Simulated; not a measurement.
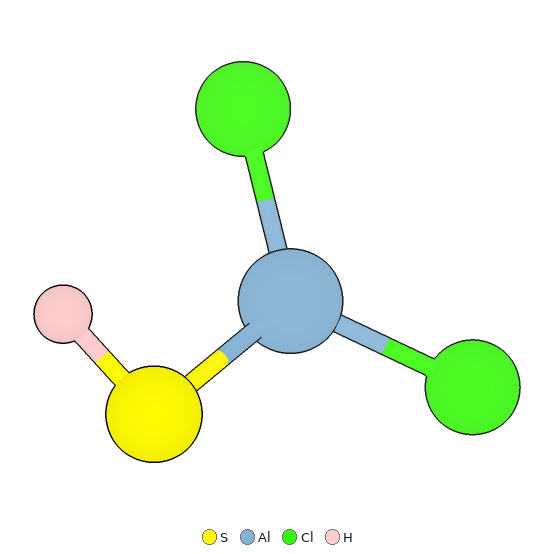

Figure made from data computed with an electronic-structure code.

A ball-and-stick model of a molecule.

Identify the structure.

Formula AlCl2HS. Its SMILES string is `[SH][Al]([Cl])[Cl]`. This geometry has Cs symmetry. All atoms lie on one plane. Coordination: 1 S bent; 1 Al trigonal planar.

Timing: the run behind this (5 atoms in its input) took 17 s (wall time) on 4 threads of Arm Neoverse N1. The host was shared, so the time is rough. The program was a development build.
